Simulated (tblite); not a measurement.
## C8H10OSi: frequency calculation

System: C8H10OSi, SMILES C=C1C(=C)C(C[SiH3])=C1C=O.
Method: GFN2-xTB harmonic vibrations, gas phase (tblite 0.8.0).

It belongs to a series of runs on one base structure; here: CH2 inserted into a C-Si bond.

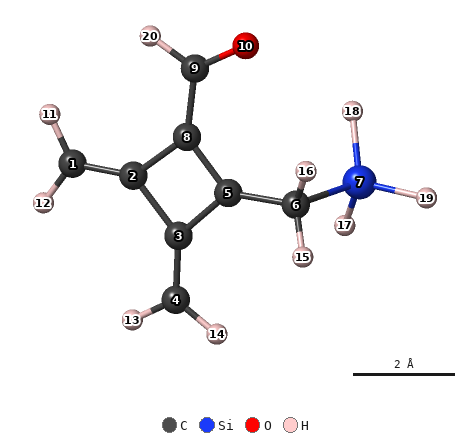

The structure as given in the input (ball-and-stick view, seen at a tilt; atoms are numbered from 1 in the order of the input).

The input
```
{"job": {"kind": "ir", "xc": "GFN2-xTB", "basis": "xTB"}, "charge": 0, "multiplicity": 1}
C     -3.008048     0.383632    -0.297154
C     -1.740171     0.143784    -0.013240
C     -0.828890    -1.033601    -0.128624
C     -0.927112    -2.280399    -0.563908
C      0.243636    -0.203005     0.446984
C      1.645621    -0.433880     0.729952
Si     2.674271     0.104651    -0.812596
C     -0.592778     0.894409     0.542208
C     -0.384648     2.229921     1.016485
O      0.683753     2.670775     1.393551
H     -3.456132     1.346269    -0.119544
H     -3.642535    -0.378258    -0.716513
H     -1.851837    -2.668382    -0.955585
H     -0.086451    -2.954162    -0.539954
H      1.840315    -1.483405     0.946792
H      1.968367     0.184341     1.566672
H      2.215169    -0.695357    -1.951465
H      2.464402     1.524815    -1.058547
H      4.070914    -0.206068    -0.507666
H     -1.292996     2.864600     1.019117
```

The first line tells a small driver script what to run in tblite; the rest is the geometry in Å.

Machine: 1 CPU thread, shared host.

Launched with:
```bash
OMP_NUM_THREADS=1 python <driver script> task.json out
```

Output
```
mode    cm-1     km/mol
  1      34.6      1.98
  2      56.8      1.03
  3      92.2      0.34
  4     103.8      0.40
  5     134.9      3.81
  6     143.9      8.88
  7     211.6      6.11
  8     226.6      0.60
  9     235.2      0.36
 10     339.0      0.32
 11     406.3      5.77
 12     431.4      3.10
 13     505.4     14.09
 14     514.2     23.17
 15     545.5      4.70
 16     648.2     17.49
 17     678.8     36.63
 18     689.5      1.09
 19     728.9      2.95
 20     736.3     10.57
 21     753.6    222.49
 22     759.7    119.39
 23     773.7    186.98
 24     785.3    228.94
 25     793.5    133.30
 26     838.1      1.46
 27     872.6     27.97
 28     883.4     31.89
 29     911.3      0.17
 30     934.3      2.62
 31    1044.5      3.69
 32    1085.9      6.42
 33    1127.0    103.27
 34    1145.2    130.97
 35    1212.5      1.83
 36    1336.2     69.92
 37    1387.3      6.31
 38    1396.3     30.97
 39    1410.7     10.61
 40    1433.4     31.94
 41    1567.9    355.18
 42    1683.4    401.29
 43    1726.0     29.51
 44    1797.1     29.11
 45    2257.7    239.34
 46    2276.9    290.79
 47    2337.4    201.52
 48    2757.9    148.66
 49    2991.0     21.64
 50    2998.3     11.24
 51    3097.2     11.74
 52    3104.8     12.70
 53    3126.2     18.18
 54    3129.8     26.03
```

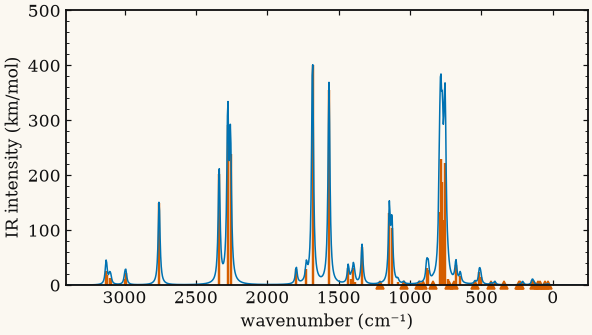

Harmonic infrared spectrum, unscaled: sticks (degenerate modes added up, dark ones marked on the axis) with a Lorentzian envelope of 16 cm⁻¹ full width, scaled to the tallest stick. 54 modes from 35 to 3130 cm⁻¹, none imaginary. The strongest line is at 1683 cm⁻¹ (401 km/mol).

Summary

```tsv
quantity	value
outcome	converged
total energy	−759.4246 eV
zero-point energy	90.3480 kcal/mol
wall time	1.5 s
peak memory	0.18 GiB
```

Hardware used: one thread of Arm Neoverse N1. The machine was shared with other jobs.
